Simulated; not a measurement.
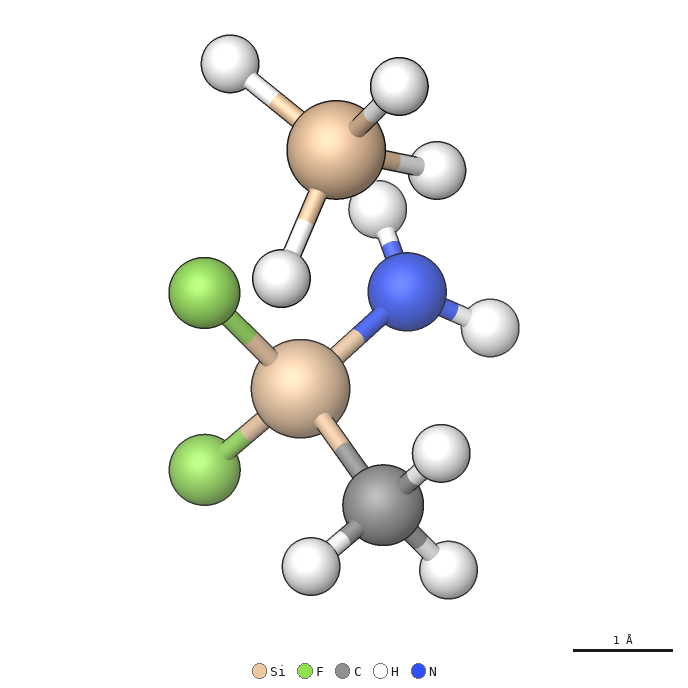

The picture shows a molecular structure as a ball-and-stick model. Every bond is drawn as one stick, whatever its order.

Computed geometry: PBE0-D4/def2-TZVP optimisation.

Question: Which formula does it have?

Answer: CH₉F₂NSi₂, 15 atoms: 1 carbon, 9 hydrogen, 2 fluorine, 1 nitrogen and 2 silicon. Judged by distances it falls into 2 fragments: CH5F2NSi, SiH4.

Question: Which point group does it belong to?

Answer: C1.

Question: Count the bonded pairs by element.

Answer: 4 Si–H, 3 C–H, 2 F–Si, 2 N–H, 1 C–Si, 1 N–Si. Sticks follow a distance rule.

Cost: the PBE0-D4/def2-TZVP run behind this (15 atoms in its input) took 87 s on one NVIDIA H100 GPU, with 5 threads of AMD EPYC 7R13. The host and GPU were shared, so the time is rough. The program was a development build.
